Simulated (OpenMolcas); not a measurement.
# RPBE/ANO-S-VDZP run of CH2BFS (SMILES FB1CS1)

What is the energy change on altering one bond length of CH2BFS at RPBE/ANO-S-VDZP? 

Program for the calculation: OpenMolcas 26.06.

1 further run of the same task is left out (set aside as unsound or not needed).

## 1. Starting point

The species is CH2BFS (6 atoms), meant as a singlet with charge 0. As SMILES, `FB1CS1`. The coordinates come from a GFN2-xTB relaxation.

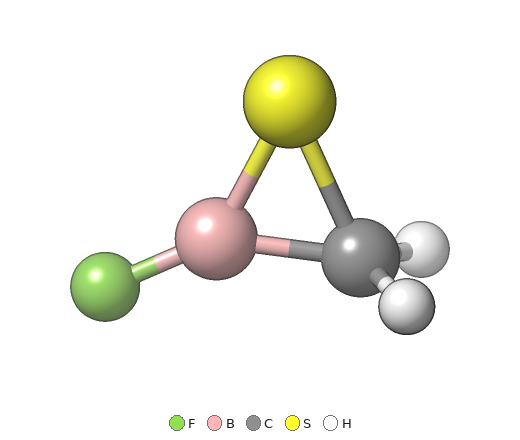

Viewed from a chosen angle; fluorine green, boron pink, carbon grey, sulfur yellow, hydrogen white.

## 2. Energy and forces at RPBE/ANO-S-VDZP

The input, run.input:

```
* CH2BFS Kohn-Sham DFT

&GATEWAY
  Coord
  6
  angstrom
  F       -0.311210      -2.095970       0.296400
  B       -0.325700      -0.820760       0.006720
  C        0.383830       0.534770       0.088580
  S       -1.276980       0.403330      -0.778670
  H        1.184490       0.816770      -0.582770
  H        0.345570       1.161860       0.969730
  Basis = ANO-S-VDZP
  Group = NoSym

&SEWARD

&SCF
  KSDFT = 2
  1.0 GGA_X_RPBE
  1.0 GGA_C_PBE
  PrOrbitals = 0

&ALASKA
```

The run is started by

```sh
$ export MOLCAS_MEM=1860
$ pymolcas run.input > run.log
```

Log:

```text
--- Start Module: gateway ---
[...]
--- Stop Module: gateway /rc=_RC_ALL_IS_WELL_ ---
[...]
      Basis functions           70
[...]
--- Start Module: scf ---
[...]
       Convergence after  13 Iterations
[...]
::    Total KS-DFT energy                            -562.2376842479
[...]
      Total spin, S                                     0.0000000000
[...]
      Total electronic charge=   38.000000
      Total            charge=   -0.000000
[...]
      Dipole Moment (debye):
      Origin of the operator (angstrom)=   -0.5813   -0.3625   -0.2334
                   X=  9.2798E-01               Y=  9.9792E-01               Z=  2.8066E-01           Total=  1.3913E+00
      Quadrupole Moment (debye*angstrom):
[...]
--- Stop Module: scf /rc=_RC_ALL_IS_WELL_ ---
[...]
--- Start Module: alaska ---
[...]
 *              Molecular gradients               *
 **************************************************
  Irreducible representation: a
 ------------------------------------------------------------------------------------------
                              X                       Y                       Z
 ------------------------------------------------------------------------------------------
  F1               -2.10294650789344E-03    4.19671759082973E-02   -1.04477736234849E-02
  B2               -3.02337728115898E-03   -1.99188163128321E-02    2.81784785737438E-03
  C3               -1.06054750833859E-02   -2.07436958495411E-03   -5.27323225897813E-03
  S4                2.77442821428107E-02   -1.13408190089217E-02    1.75049942335832E-02
  H5               -1.24665842750544E-02   -1.63960050722656E-03    9.71817844200595E-03
  H6                4.54101004705776E-04   -6.99357049437310E-03   -1.43200146505325E-02
 ------------------------------------------------------------------------------------------
--- Stop Module: alaska /rc=_RC_ALL_IS_WELL_ ---
[...]
```

Wall time 12 s (1 thread of AMD EPYC 9R45 (Zen 5), shared host); peak memory 0.42 GiB.

## 3. The distorted shape, same level

The input, run.input:

```
* CH2BFS Kohn-Sham DFT
&GATEWAY
Coord
6
angstrom
F       -0.307384      -2.158675       0.208291
B       -0.321874      -0.883465      -0.081389
C        0.387656       0.472065       0.000471
S       -1.273154       0.340625      -0.866779
H        1.188316       0.754065      -0.670879
H        0.345570       1.161860       0.969730
Basis
ANO-S-VDZP
Group
NoSym
&SEWARD
&SCF
KSDFT
2
1.0 GGA_X_RPBE
1.0 GGA_C_PBE
PrOrbitals
0
&ALASKA
```

The run is started by

```sh
$ export MOLCAS_MEM=1860
$ pymolcas run.input > run.log
```

Log:

```text
--- Start Module: gateway ---
[...]
--- Stop Module: gateway /rc=_RC_ALL_IS_WELL_ ---
[...]
      Basis functions           70
[...]
--- Start Module: scf ---
[...]
       Convergence after  13 Iterations
[...]
::    Total KS-DFT energy                            -562.2344769708
[...]
      Total spin, S                                     0.0000000000
[...]
      Total electronic charge=   38.000000
      Total            charge=   -0.000000
[...]
      Dipole Moment (debye):
      Origin of the operator (angstrom)=   -0.5775   -0.4244   -0.3203
                   X=  8.8662E-01               Y=  9.7918E-01               Z=  2.3987E-01           Total=  1.3425E+00
      Quadrupole Moment (debye*angstrom):
[...]
--- Stop Module: scf /rc=_RC_ALL_IS_WELL_ ---
[...]
--- Start Module: alaska ---
[...]
 *              Molecular gradients               *
 **************************************************
  Irreducible representation: a
 ------------------------------------------------------------------------------------------
                              X                       Y                       Z
 ------------------------------------------------------------------------------------------
  F1               -2.07356975311535E-03    4.19050093079250E-02   -1.04503960994826E-02
  B2               -3.33069634177097E-03   -2.06297671266240E-02    1.64125418262673E-03
  C3               -6.33164916255691E-03   -3.19388635086515E-02   -4.91462798394928E-02
  S4                2.69904542800532E-02   -1.15936779486425E-02    1.75229058999111E-02
  H5               -1.26062339562827E-02   -3.30742146068230E-03    8.34825222556557E-03
  H6               -2.64830506635422E-03    2.55647207367553E-02    3.20842636308702E-02
 ------------------------------------------------------------------------------------------
--- Stop Module: alaska /rc=_RC_ALL_IS_WELL_ ---
[...]
```

Wall time 12 s (1 thread of AMD EPYC 9R45 (Zen 5), shared host); peak memory 0.42 GiB.

## 4. Outcome

At RPBE/ANO-S-VDZP:

| quantity | value |
| --- | --- |
| first shape: total energy | -562.23768 Eh |
| first shape: dipole moment | 1.39 D |
| first shape: HOMO energy | -6.53 eV |
| first shape: LUMO energy | -1.51 eV |
| first shape: HOMO–LUMO gap | 5.02 eV |
| first shape: largest force on an atom | 2.227 eV/Å |
| distorted shape: total energy | -562.23448 Eh |
| distorted shape: dipole moment | 1.34 D |
| distorted shape: HOMO energy | -6.52 eV |
| distorted shape: LUMO energy | -1.57 eV |
| distorted shape: HOMO–LUMO gap | 4.95 eV |
| distorted shape: largest force on an atom | 3.032 eV/Å |
| energy change with the C3–H6 bond stretched from 1.082 to 1.190 Å | 0.087 eV |

**Reading.** With the C3–H6 bond stretched from 1.082 to 1.190 Å the energy rises by 0.09 eV (8.4 kJ/mol). The first shape isn't relaxed at this level, so the change isn't measured from a minimum. The largest force (first shape) is 2.23 eV/Å: the shape isn't a stationary point for this species at this level.
